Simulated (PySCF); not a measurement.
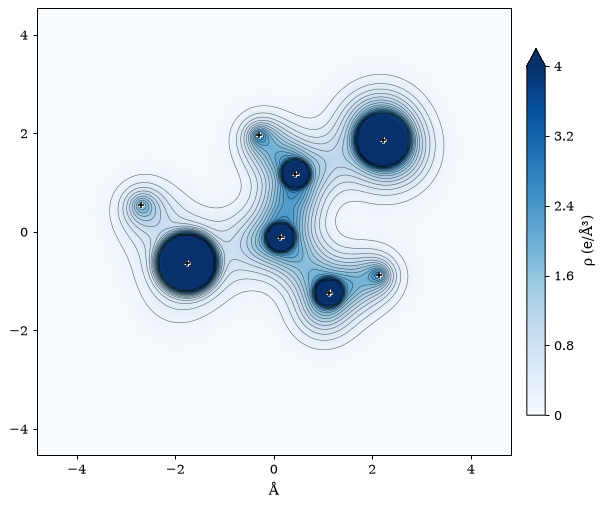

The total electron density on a plane through atoms (crosses mark nuclei in the plane).

All numbers below come from wB97X-D/def2-SVPD, SCF density, gas phase (PySCF 2.14.0).

Candidates:
A. C₄H₆BrGeN (SMILES C/[C](=C\Br)[GeH2][C]#N)
B. C₃H₈Cl₂O₂Si (SMILES CO[SiH2]OCC(Cl)Cl)

### Which system is this?

Candidate A: C₄H₆BrGeN on the plane of atoms Br4, C3 and H11, which holds C, Br, Ge and H. C–C (1.32 Å): ρ is about 2.3 e/Å³ halfway. C–Br (1.90 Å): ρ is about 1.1 e/Å³ halfway.

Of two timed runs behind this (TDDFT wB97X-D/def2-SVPD; inputs of 13 to 16 atoms), the shorter needed 99 s of wall time and the longer 6.4 min, on one thread of Arm Neoverse V2. The hosts were shared with other jobs.
